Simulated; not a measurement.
# Simulated STM of Fe(110)-(rectangular two-atom cell)-Li, hollow site, part 2 of 4

What would an STM show on Fe(110)-(rectangular two-atom cell)-Li, hollow site at several biases?

Plane-wave DFT, LDA, built-in PAW (the session's first sound run).

So far, work function, upper face (eV): step 2 (relaxing the slab) 2.56.

## 3. Images and spectra

This step: plane-wave DFT, LDA, built-in PAW; Tersoff-Hamann images.

In the Tersoff-Hamann model the current follows the density of the states between the Fermi level and the bias, at the tip's place. That density is a faint tail, so the mesh is dense, empty bands are added and converged tightly, and narrow windows give the spectrum.

input.yaml reads:

```yaml
crystal:
  lattice:
    - [4.058792924, 0.0, 0.0]
    - [0.0, 2.87, 0.0]
    - [0.0, 0.0, 25.3522628654]
  atoms:
    - { symbol: Fe, position: [0.0, 0.0, 0.3352757916], spin: 2.5 }
    - { symbol: Fe, position: [0.5, 0.5, 0.3352757916], spin: 2.5 }
    - { symbol: Fe, position: [0.0, 0.5, 0.4153237333], spin: 2.5 }
    - { symbol: Fe, position: [0.5, 0.0, 0.4153237333], spin: 2.5 }
    - { symbol: Fe, position: [-7.92917e-05, 0.0, 0.4889286331], spin: 2.5 }
    - { symbol: Fe, position: [0.4999076044, 0.5, 0.490158577], spin: 2.5 }
    - { symbol: Fe, position: [-5.78757e-05, 0.5, 0.5596347863], spin: 2.5 }
    - { symbol: Fe, position: [0.4997978861, 0.0, 0.5648249769], spin: 2.5 }
    - { symbol: Li, position: [1.0002840891, 0.0, 0.6403371714] }
magnetization:
  spin_polarized: true
kpoints:
  mp_grid: { grid: [16, 20, 1] }
hamiltonian:
  xc: lda
scf:
  occupations: { method: fermi_dirac, width: 0.05 }
  convergence: { dr2_threshold: 1.0e-09 }
  n_extra_bands: 20
efield:
  axis: 3
  dipole_correction: true
  ramp_position: 0.97
  ramp_width: 0.06
output:
  band_densities:
    - { e_range: [-0.3, 0] }
    - { e_range: [-1.0, 0] }
    - { e_range: [-2.0, 0] }
    - { e_range: [0, 0.3] }
    - { e_range: [0, 1.0] }
    - { e_range: [0, 2.0] }
    - { e_range: [-2.0, -1.8] }
    - { e_range: [-1.8, -1.6] }
    - { e_range: [-1.6, -1.4] }
    - { e_range: [-1.4, -1.2] }
    - { e_range: [-1.2, -1.0] }
    - { e_range: [-1.0, -0.8] }
    - { e_range: [-0.8, -0.6] }
    - { e_range: [-0.6, -0.4] }
    - { e_range: [-0.4, -0.2] }
    - { e_range: [-0.2, 0.0] }
    - { e_range: [0.0, 0.2] }
    - { e_range: [0.2, 0.4] }
    - { e_range: [0.4, 0.6] }
    - { e_range: [0.6, 0.8] }
    - { e_range: [0.8, 1.0] }
    - { e_range: [1.0, 1.2] }
    - { e_range: [1.2, 1.4] }
    - { e_range: [1.4, 1.6] }
    - { e_range: [1.6, 1.8] }
    - { e_range: [1.8, 2.0] }
  band_residual_tolerance: 0.0001
  dos: { projected: true, e_range: [-5, 4] }
  write_potential: true
  write_density: true
  volumetric_format: npy
```

The run is started by

```sh
> dft run input.yaml --threads 4 --pin off --max-ram 6144MiB --backend cpu --events-out ev --progress --plain --runs-dir out
```

Numbers of over 12 decimals in the logs are rounded to 6 here.

The program printed:

```text
Warning: the band count 86 (scf.n_extra_bands) hosts the net moment |M| = 20.0000 μB (N_el = 131) but caps the reachable moment at 2·n_bands − N_el = 41.0000 μB, below the 91 bands that the automatic rule leaves for it — a moment growing past the seed, or the majority channel's smearing tail, pins there with fewer empty majority states than that count leaves; raise or omit scf.n_extra_bands unless the cap is intended
[...]
Crystal: 9 atoms, lattice volume = 295.322 Å³
Basis set: ecut = 420 eV, 5769 PW (Γ)
Bands: 86, of which v1, the nominal top of the filled ones, is band 66 counted from 1 (65 counted from 0)
Symmetry: 2 space group operations
k-points: 99 of 320 (time reversal used)
[...]
Starting moments: Σ|m| = 20 μB on 8 of 9 sites
[...]
SCF iter   1: F=—  HF=-35556.820158 eV  |F-HF|=—  |Δ(HF+E_count)|=         —  Δρ=3.99e-2 (↑3.99e-2 ↓3.77e-2)  dr2=2.26e1  dr2_m=1.66e0  M=17.254 μB ∫|m|=17.417 μB  β_m=1.00  ethr=3.10e-3  p=0.000 e·Å  D=8.53e-7 V/Å  ΔV_dip=-0.00 eV  dr2_dipole=3.94e-1  V_vac-E_F(+/−)=7.91/7.91 eV  ⟨swp⟩=10.3  Hψ=89925  notcnv=0  defer=123
[...]
SCF iter  25: F=-35556.895657 eV  HF=-35556.895657 eV  |F-HF|=5.82e-11  |Δ(HF+E_count)|=  1.46e-10  Δρ=2.25e-8 (↑1.07e-8 ↓2.25e-8)  dr2=3.74e-12  dr2_m=1.64e-13  M=18.363 μB ∫|m|=18.837 μB  ethr=1.00e-12  p=0.163 e·Å  D=9.97e-2 V/Å  ΔV_dip=-2.53 eV  dr2_dipole=1.28e-13  V_vac-E_F(+/−)=2.53/5.05 eV  ⟨swp⟩=1.5  Hψ=36155  notcnv=0
SCF 1 converged in 25 iterations: F = -35556.895657 eV  dr2 = 3.74e-12
[...]
NSCF: frozen V_eff on 81 k-points
efield: sawtooth ramp at fractional position 0.9700 (kept from the solve that this one continues, or follows in the run), width 0.0600; the density the first Hamiltonian is built on has a dipole p = 0.163 e·Å; the dipole correction subtracts the counter field D = 9.97e-2 V/Å, which shifts the + side's vacuum level by -2.53 eV against the − side's; the planar-averaged density in the ramp window peaks in size at 3.1e-5 e/Å³
SCF converged after 25 iterations
an eigenvalue changed by more than its tolerance at an iteration that met the thresholds in force, so the SCF went on 3 times, its first undamped step at iteration 21: the last check found none over its tolerance
Magnetization: 18.3632 μB (74.6816 up, 56.3184 down)
Absolute magnetization: 18.8373 μB (∫|ρ↑−ρ↓|, with the PAW one-centre terms)
[...]
Per-site moments (μB) at R_I (Å): [(2.571962, 1.025266), (2.576423, 1.025266), (2.200217, 0.971030), (2.236994, 0.981257), (1.988881, 0.947179), (2.115995, 0.979853), (2.067238, 0.947179), (2.380234, 0.979853), (-0.013355, 1.030862)]
Free energy (F): -35556.895657 eV
[...]
Internal energy: -35556.804769 eV  (E = F + TS)
E sigma→0 (E₀):  -35556.850213 eV
Entropy (-TS):   -0.090888 eV (-10.099 meV/atom)
Fermi energy:    3.413157 eV
Dipole field:    D = 0.099677 V/Å  (p = 0.162678 e·Å, saw-weighted, corrected)
Work function:   Φ+ = 2.5258 eV   Φ− = 5.0528 eV
[...]
--- Band table (eV; the first three rows and the last of 198) ---
  k-point 0 ↑: bands = [... 62 lower, 2.3802, 2.4130, 2.4265, 2.4605, 2.4802, 2.5291, 2.6658, 2.6965, ... 16 higher]
  k-point 1 ↑: bands = [... 62 lower, 2.3638, 2.4037, 2.4278, 2.4596, 2.4661, 2.5315, 2.6117, 2.7835, ... 16 higher]
  k-point 2 ↑: bands = [... 62 lower, 2.3608, 2.3781, 2.4325, 2.4588, 2.4654, 2.5400, 2.5906, 2.7437, ... 16 higher]
  k-point 98 ↓: bands = [... 62 lower, 4.6415, 4.7035, 4.8345, 4.8348, 5.0077, 5.0429, 5.1125, 5.2056, ... 16 higher]
--- Band densities, each state counted as filled ---
  window                                       electrons  max residual (eV)  cut levels
  e_range: [-0.3, 0]                 2.068750 + 1.468750             3.7e-6           0
  e_range: [-1, 0]                   9.287500 + 6.590625             3.7e-6           0
  e_range: [-2, 0]                 19.406250 + 14.625000             3.7e-6           0
  e_range: [0, 0.3]                  1.196875 + 1.487500             1.2e-5           0
  e_range: [0, 1]                    2.559375 + 6.200000             4.6e-5           0
  e_range: [0, 2]                   4.171875 + 18.187500             4.9e-5           0
  e_range: [-2, -1.8]                1.087500 + 1.300000             3.2e-6           0
  e_range: [-1.8, -1.6]              1.456250 + 1.625000             3.2e-6           0
  e_range: [-1.6, -1.4]              1.840625 + 1.437500             3.1e-6           0
  e_range: [-1.4, -1.2]              2.371875 + 1.953125             3.1e-6           0
  e_range: [-1.2, -1]                3.362500 + 1.718750             3.1e-6           0
  e_range: [-1, -0.8]                3.025000 + 1.668750             3.0e-6           0
  e_range: [-0.8, -0.6]              2.262500 + 1.343750             3.2e-6           0
  e_range: [-0.6, -0.4]              1.368750 + 1.487500             3.1e-6           0
  e_range: [-0.4, -0.2]              1.225000 + 1.156250             3.2e-6           0
  e_range: [-0.2, 0]                 1.406250 + 0.934375             3.7e-6           0
  e_range: [0, 0.2]                  0.953125 + 0.953125             1.2e-5           0
  e_range: [0.2, 0.4]                0.478125 + 0.993750             1.2e-5           0
  e_range: [0.4, 0.6]                0.331250 + 1.175000             4.9e-5           0
  e_range: [0.6, 0.8]                0.443750 + 1.393750             4.6e-5           0
  e_range: [0.8, 1]                  0.353125 + 1.684375             3.5e-5           0
  e_range: [1, 1.2]                  0.309375 + 2.265625             3.1e-5           0
  e_range: [1.2, 1.4]                0.312500 + 2.284375             2.6e-5           0
  e_range: [1.4, 1.6]                0.306250 + 2.993750             4.9e-5           0
  e_range: [1.6, 1.8]                0.340625 + 2.578125             4.8e-5           0
  e_range: [1.8, 2]                  0.343750 + 1.865625             3.7e-5           0
```

The job ended after 11 min (4 threads of Arm Neoverse V1, shared host; peak memory 4.5 GiB).

This step gave:

```yaml
energy_at_zero_smearing: -35556.8502 eV
total_moment: 18.36 μB
work_function_upper_face: 2.526 eV
work_function_lower_face: 5.053 eV
dipole_along_the_normal: 0.1627 e·Å
decay_constant_at_minus_0p3_v: 0.8051 Å⁻¹
decay_constant_at_minus_1_v: 0.8259 Å⁻¹
decay_constant_at_minus_2_v: 0.8719 Å⁻¹
decay_constant_at_plus_0p3_v: 0.7121 Å⁻¹
decay_constant_at_plus_1_v: 0.6633 Å⁻¹
step_between_the_vacuum_levels: -2.527 eV
```

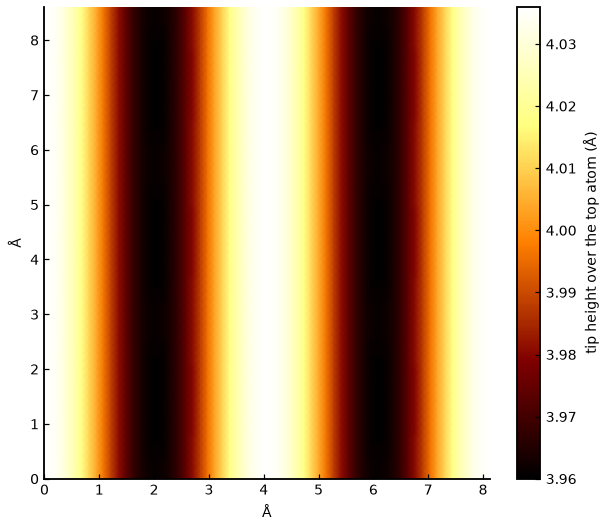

Tip height over the top atom over a1 and a2. Constant current at the density 9.621e-04 e/Å^3, sample bias +1 V. The cell is repeated, with its origin at the lower left corner.

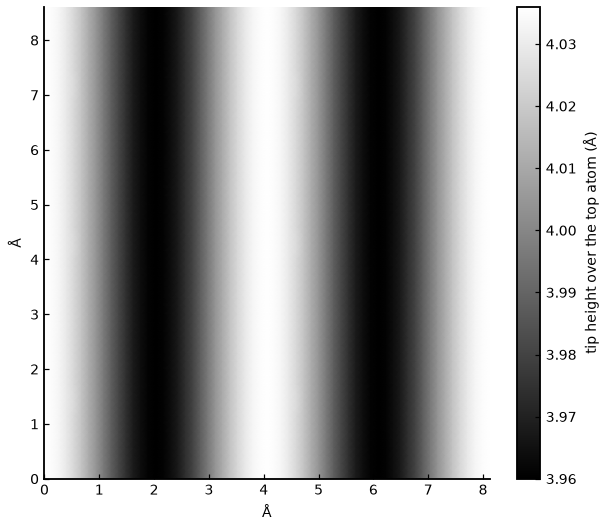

Tip height over the top atom over a1 and a2. Constant current at the density 9.920e-04 e/Å^3, sample bias +1 V, tip polarisation 0.4 along the up spin. The cell is repeated, with its origin at the lower left corner.

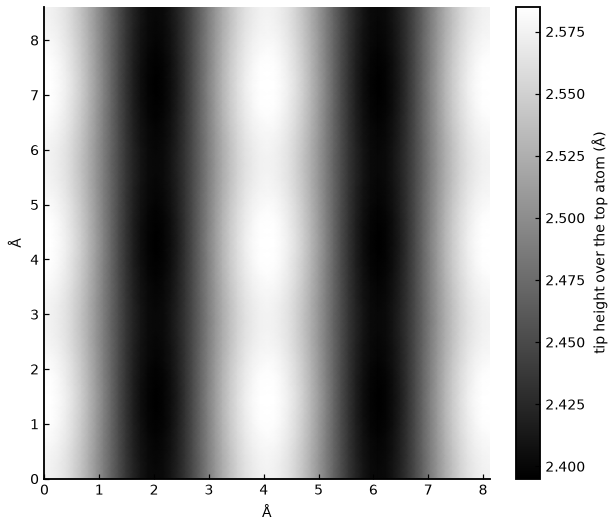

Tip height over the top atom over a1 and a2. Constant current at the density 4.792e-04 e/Å^3, sample bias -0.3 V. The cell is repeated, with its origin at the lower left corner.

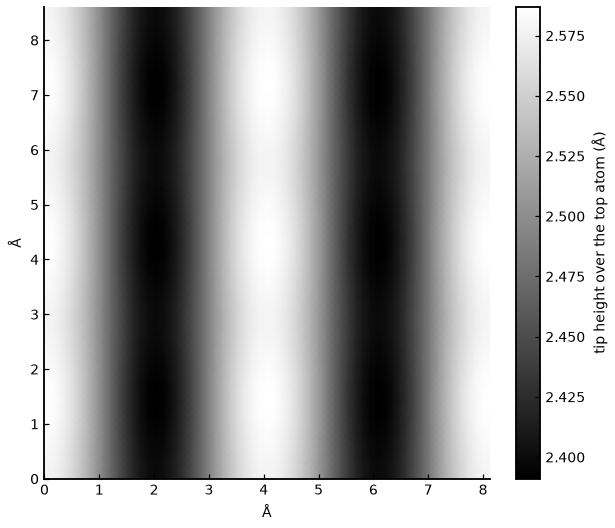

Tip height over the top atom over a1 and a2. Constant current at the density 5.462e-04 e/Å^3, sample bias -0.3 V, tip polarisation 0.4 along the up spin. The cell is repeated, with its origin at the lower left corner.

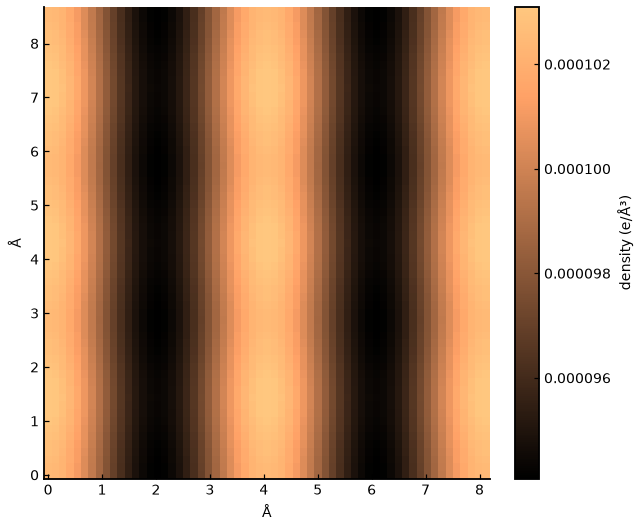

Density over a1 and a2. Constant height 4 Å over the top atom, sample bias -1 V. The cell is repeated, with its origin at the lower left corner.

The local density of states 4 A over the top atom by energy, zero at the Fermi level; values in e/(Å³ eV):

| energy (eV) | mean over the cell | over Li (atom 9) | over Fe (atom 7) |
| --- | --- | --- | --- |
| -1.90 | 1.0e-5 | 1.0e-5 | 1.0e-5 |
| -1.70 | 8.5e-5 | 8.6e-5 | 8.8e-5 |
| -1.50 | 3.2e-5 | 3.2e-5 | 3.3e-5 |
| -1.30 | 1.7e-5 | 1.7e-5 | 1.7e-5 |
| -1.10 | 2.2e-5 | 2.1e-5 | 2.3e-5 |
| -0.90 | 3.1e-5 | 3.1e-5 | 3.3e-5 |
| -0.70 | 4.4e-5 | 4.5e-5 | 4.6e-5 |
| -0.50 | 1.2e-4 | 1.2e-4 | 1.3e-4 |
| -0.30 | 1.3e-4 | 1.4e-4 | 1.4e-4 |
| -0.10 | 1.6e-4 | 1.7e-4 | 1.7e-4 |
| 0.10 | 2.9e-4 | 3.0e-4 | 3.1e-4 |
| 0.30 | 8.9e-4 | 9.1e-4 | 9.3e-4 |
| 0.50 | 0.00120 | 0.00122 | 0.00125 |
| 0.70 | 9.0e-4 | 9.2e-4 | 9.5e-4 |
| 0.90 | 0.00152 | 0.00157 | 0.00162 |
| 1.10 | 0.00189 | 0.00198 | 0.00207 |
| 1.30 | 0.00149 | 0.00157 | 0.00166 |
| 1.50 | 0.00185 | 0.00200 | 0.00216 |
| 1.70 | 0.00181 | 0.00192 | 0.00205 |
| 1.90 | 0.00178 | 0.00195 | 0.00214 |

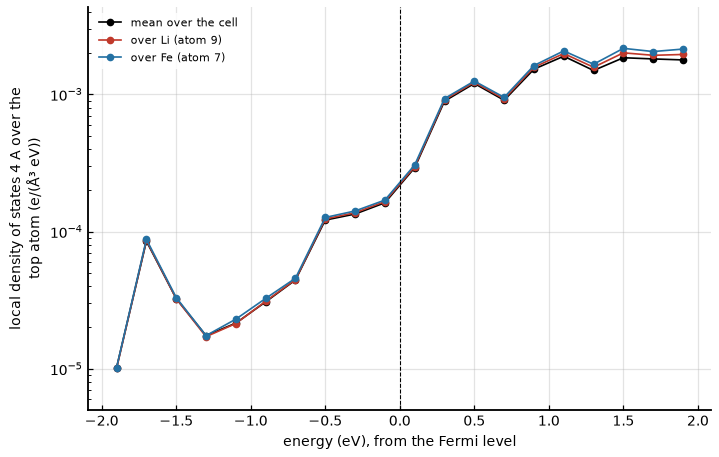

Local density of states 4 A over the top atom, plotted against energy.

The spin polarisation of the vacuum states at 4 A by energy, zero at the Fermi level:

| energy (eV) | mean over the cell | over Li (atom 9) | over Fe (atom 7) |
| --- | --- | --- | --- |
| -1.90 | 0.572 | 0.590 | 0.600 |
| -1.70 | -0.800 | -0.805 | -0.806 |
| -1.50 | -0.540 | -0.549 | -0.553 |
| -1.30 | 0.249 | 0.257 | 0.246 |
| -1.10 | 0.0345 | 0.0555 | 0.0252 |
| -0.90 | -0.0979 | -0.0895 | -0.0978 |
| -0.70 | 0.358 | 0.374 | 0.374 |
| -0.50 | 0.526 | 0.526 | 0.518 |
| -0.30 | 0.393 | 0.392 | 0.388 |
| -0.10 | 0.265 | 0.269 | 0.269 |
| 0.10 | 0.294 | 0.296 | 0.290 |
| 0.30 | -0.0944 | -0.0928 | -0.0915 |
| 0.50 | -0.0412 | -0.0398 | -0.0391 |
| 0.70 | 0.144 | 0.146 | 0.154 |
| 0.90 | 0.192 | 0.188 | 0.183 |
| 1.10 | -0.272 | -0.273 | -0.270 |
| 1.30 | -0.150 | -0.155 | -0.156 |
| 1.50 | -0.00717 | -0.0215 | -0.0331 |
| 1.70 | 0.146 | 0.141 | 0.138 |
| 1.90 | -0.0729 | -0.0317 | -0.00185 |

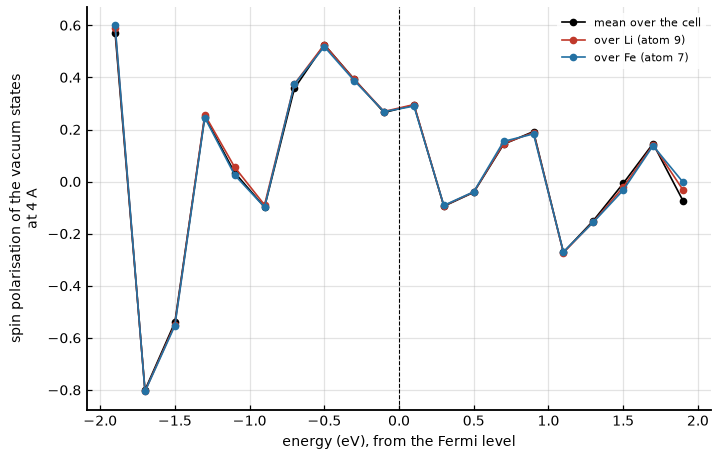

Spin polarisation of the vacuum states at 4 A against energy.

States from 0 to 0.3 eV. Planar mean of the window's density against height over the top atom:

| height over the top atom (Å) | planar mean of the window's density (e/Å³) |
| --- | --- |
| 1.50 | 0.00284 |
| 1.75 | 0.00230 |
| 2.00 | 0.00181 |
| 2.25 | 0.00139 |
| 2.50 | 0.00105 |
| 2.75 | 7.8e-4 |
| 3.00 | 5.7e-4 |
| 3.25 | 4.1e-4 |
| 3.50 | 2.9e-4 |
| 3.75 | 2.1e-4 |
| 4.00 | 1.5e-4 |
| 4.25 | 1.0e-4 |
| 4.50 | 7.0e-5 |
| 4.75 | 4.8e-5 |
| 5.00 | 3.3e-5 |
| 5.25 | 2.3e-5 |
| 5.50 | 1.5e-5 |
| 5.75 | 1.0e-5 |
| 6.00 | 7.0e-6 |
| 6.25 | 4.7e-6 |
| 6.50 | 3.2e-6 |
| 6.75 | 2.1e-6 |
| 7.00 | 1.4e-6 |
| 7.25 | 9.5e-7 |

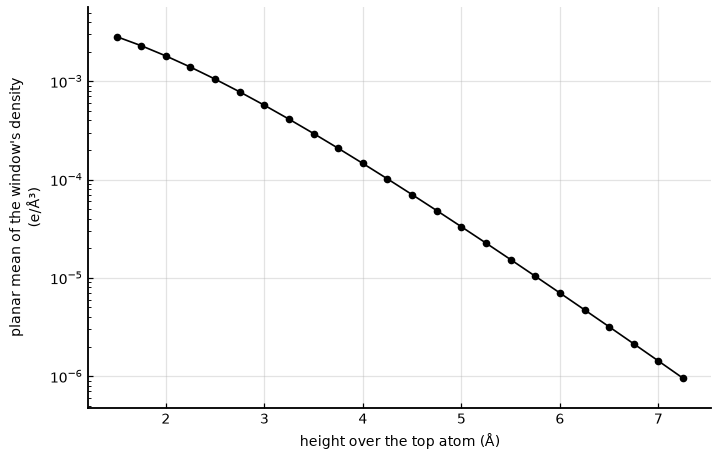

Planar mean of the window's density, plotted against height over the top atom.

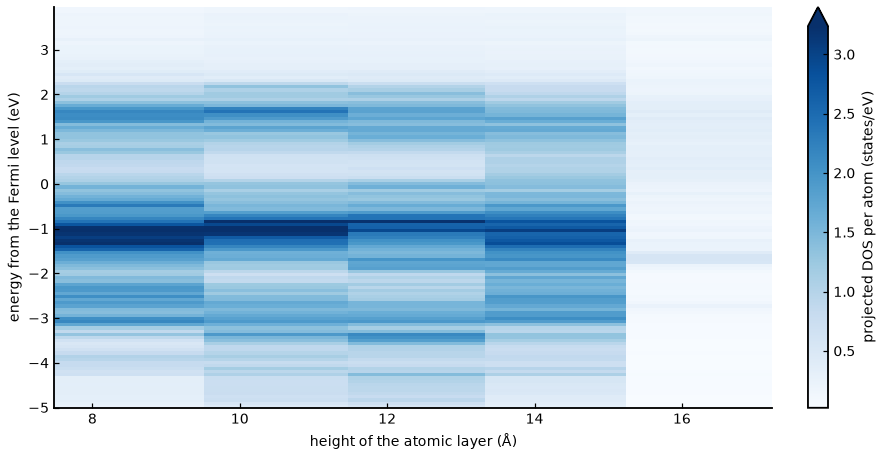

Projected DOS per atom over height of the atomic layer and energy from the Fermi level. Layers: Fe2 Fe2 Fe2 Fe2 Li from below.

Site moment by atom:

| atom | site moment (μB) |
| --- | --- |
| Fe1 | 2.57 |
| Fe2 | 2.58 |
| Fe3 | 2.20 |
| Fe4 | 2.24 |
| Fe5 | 1.99 |
| Fe6 | 2.12 |
| Fe7 | 2.07 |
| Fe8 | 2.38 |
| Li9 | -0.01 |

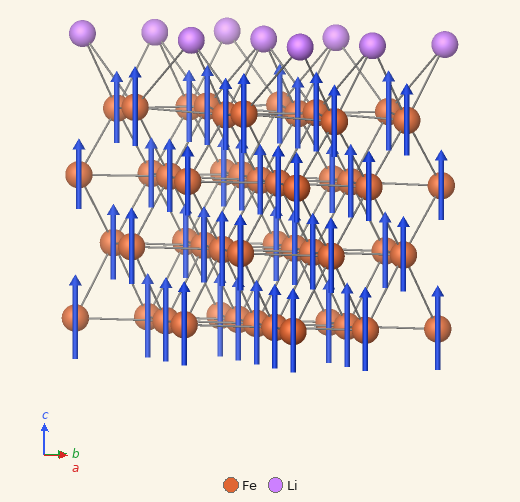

Site moment as arrows, the longest 2.58 μB. Up and down stand for the sign. Arrows give size and sign along the axis of quantisation, drawn up and down the page. 2×2×1 cells are drawn. Some periodic images of atoms are drawn too.

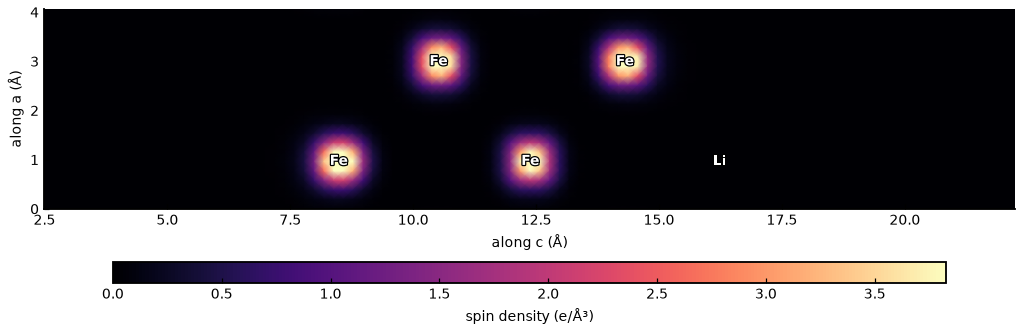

Spin density in the ca plane at fractional y = 0.000, with atoms of Fe and Li within 0.2 Å of it. The map starts off the cell's origin, so that atoms lie inside it. The far vacuum is left out of the map.

(Part 2 of 4 ends here.)

[Logs are printed without paths, hosts, clocks, repeated set-up lines and the standing remarks that a program may print on its own settings, such as how far it seeks lower states.]

[Hosts, paths, dates, database ids (printed as entryN), source tags and the programs' standing remarks are cut or masked in the printed files.]
